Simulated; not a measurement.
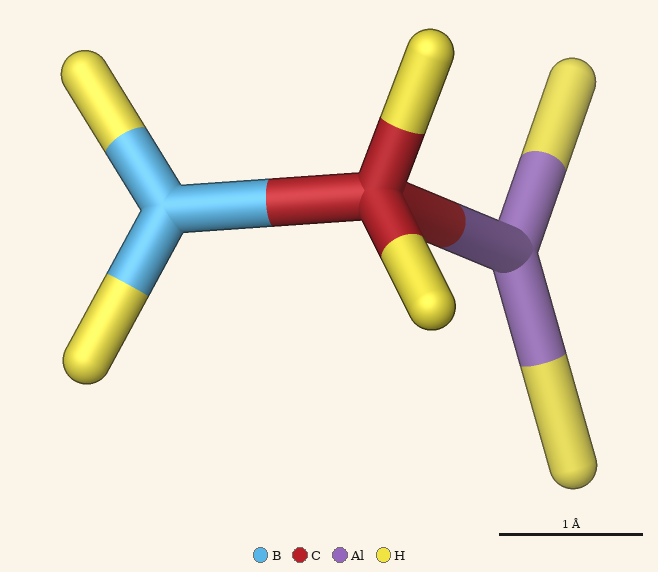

Starting geometry of the run.

Input file:

```yaml
crystal:
  periodic: [false, false, false]
  atoms:
    - {symbol: B, position_ang: [-0.482513, 0.634044, -1.143456]}
    - {symbol: C, position_ang: [0.717750, 0.177661, -0.350252]}
    - {symbol: Al, position_ang: [-0.084389, -0.692779, 1.241899]}
    - {symbol: H, position_ang: [-1.012473, -0.100052, -1.931538]}
    - {symbol: H, position_ang: [-0.987780, 1.702110, -0.931846]}
    - {symbol: H, position_ang: [1.331475, 0.958360, 0.110120]}
    - {symbol: H, position_ang: [1.309477, -0.639017, -0.775500]}
    - {symbol: H, position_ang: [-0.363952, -2.251459, 1.214886]}
    - {symbol: H, position_ang: [-0.339195, 0.164935, 2.548688]}
basis:
  gaussian: {orbitals: "6-31G*"}
hamiltonian: {xc: {name: r2SCAN}, dispersion: d3bj}
md: {timestep: 1 fs, n_steps: 20, ensemble: nvt_nose_hoover, temperature: 300, initial_velocities: maxwell_boltzmann, seed: 195}
```

Command:

```sh
dft run in.yaml --threads 2 --pin off --events-out ev --progress --plain --max-ram 4352MiB
```

Output (its end):

```
mean field -8404.50680526 eV, -308.8599283141 hartree, gradient 2.6e-5 eV, S^2 0.000000; 0 other end points of the search recorded, 0 dependent functions left out
the calculation of the forces begins
reference -8404.50681810 eV, -308.8599287859 hartree; 15, 15 occupied and 46, 46 virtual orbitals, 784 factors
md step    19: t =    19.00 fs  T =   171.2 K  F+E_penalty+E_count = -8404.54521432 eV  E_kin = 0.154878 eV  conserved = -8404.39257265 eV  (28 SCF iters)
these checks for a lower state are left out or cut short: starts, cluster_reference, orbital_swaps, neighbouring_geometries, increment
784 factors; their error is unknown
mean field -8404.48180222 eV, -308.8590094692 hartree, gradient 2.6e-5 eV, S^2 0.000000; 0 other end points of the search recorded, 0 dependent functions left out
the calculation of the forces begins
reference -8404.48181508 eV, -308.8590099420 hartree; 15, 15 occupied and 46, 46 virtual orbitals, 784 factors
784 factors; their error is unknown
mean field -8404.48180222 eV, -308.8590094692 hartree, gradient 2.7e-5 eV, S^2 0.000000; 1 other end points of the search recorded, 0 dependent functions left out
the calculation of the forces begins
reference -8404.48181508 eV, -308.8590099420 hartree; 15, 15 occupied and 46, 46 virtual orbitals, 784 factors
md step    20: t =    20.00 fs  T =   144.8 K  F+E_penalty+E_count = -8404.52023961 eV  E_kin = 0.130995 eV  conserved = -8404.39173879 eV  (25 SCF iters)
Total energy: -8404.52025248 eV, -308.8604224901 hartree
Atom 0 at    -0.483874     0.657360    -1.205845 Å, force     0.304306     0.319683     0.253188 eV/Å
Atom 1 at     0.699218     0.206765    -0.349477 Å, force    -0.545875    -1.170728    -0.281984 eV/Å
Atom 2 at    -0.082653    -0.713861     1.276868 Å, force     0.560175     1.311444    -0.854258 eV/Å
Atom 3 at    -1.044232    -0.117373    -1.936627 Å, force    -0.015419    -0.017002     0.053199 eV/Å
Atom 4 at    -0.893489     1.786175    -1.115819 Å, force    -0.114140    -0.048995    -0.026346 eV/Å
Atom 5 at     1.416848     0.900320     0.035627 Å, force     0.315263     1.033264     0.370174 eV/Å
Atom 6 at     1.249385    -0.626640    -0.811191 Å, force    -0.114928    -0.251375     0.064664 eV/Å
Atom 7 at    -0.286591    -2.193291     1.183528 Å, force    -0.283234    -1.531556    -0.070716 eV/Å
Atom 8 at    -0.315405     0.053169     2.603092 Å, force    -0.106147     0.355266     0.492078 eV/Å
Dipole moment:     0.180696    -0.110333     0.170384 e Å
```

Self-consistency was reached.

Cost: the calculation behind this (9 atoms in its input) took 31 s (wall time) on 2 threads of Arm Neoverse V2. The host was shared, so the time is rough. The program was a development build.
